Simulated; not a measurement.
Single-point calculation, with input and output: H3O (charge +1)

System: H3O, charge +1.
Method: B3LYP/6-31G, UKS.

A bond length was changed on purpose from its optimised value.

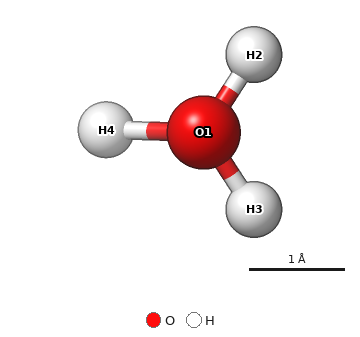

*The structure (ball-and-stick view, seen at a tilt; atoms are numbered from 1 in the order of the input).*

Bond lengths as drawn: H–O 0.98 to 1.22 Å.

### The input
```yaml
crystal:
  periodic: [false, false, false]
  atoms:
    - symbol: O
      position_ang: [0.225491, 0.052472, -0.267175]
    - symbol: H
      position_ang: [0.262581, 1.027612, -0.199275]
    - symbol: H
      position_ang: [-0.365369, -0.259118, -0.981795]
    - symbol: H
      position_ang: [0.007860, -0.493450, 0.805020]
basis:
  gaussian:
    orbitals: 6-31G
magnetization:
  spin_polarized: true
accuracy: high
hamiltonian:
  xc: {name: B3LYP}
total_charge: 1
```

Run as:
```bash
dft run in.yaml --threads 1 --pin off --max-ram 3480MiB --events-out events.jsonl --progress --plain --runs-dir runs
```

### Output
```
Functional definition: B3LYP
  name "B3LYP"
  parameter a0 = 0.2
  parameter ax = 0.72
  parameter ac = 0.81
  exchange = (1 - a0 - ax)*slater_x + ax*b88_x + a0*exact_x
  correlation = (1 - ac)*vwn_rpa_c + ac*lyp_c
283 factors; integrals over basis functions are off by at most 3.6e-9 eV
mean field evaluation 1: about -2070.7293 eV, gradient 6.5e1 eV
mean field evaluation 2: about -2051.5647 eV, gradient 9.2e1 eV
mean field evaluation 4: about -2085.6350 eV, gradient 2.9e-1 eV
mean field evaluation 8: about -2085.6246 eV, gradient 2.4e-3 eV
mean field evaluation 16: about -2085.6246 eV, gradient 6.6e-8 eV
mean field -2085.62457646 eV, -76.6452894978 hartree, gradient 6.7e-8 eV, S^2 0.000000; 0 other end points of the search recorded, 0 dependent functions left out
reference -2085.62459535 eV, -76.6452901921 hartree; 5, 5 occupied and 10, 10 virtual orbitals, 283 factors
Total energy: -2085.62459535 eV, -76.6452901921 hartree
```

### Key numbers

```tsv
quantity	value
outcome	converged
total energy	−76.645290 hartree
basis functions	15
SCF solution under orbital rotations	stable
hardware	1 thread of Arm Neoverse V2, 24 GiB of memory available, shared host
wall time	0.72 s
peak memory	0.093 GiB
```
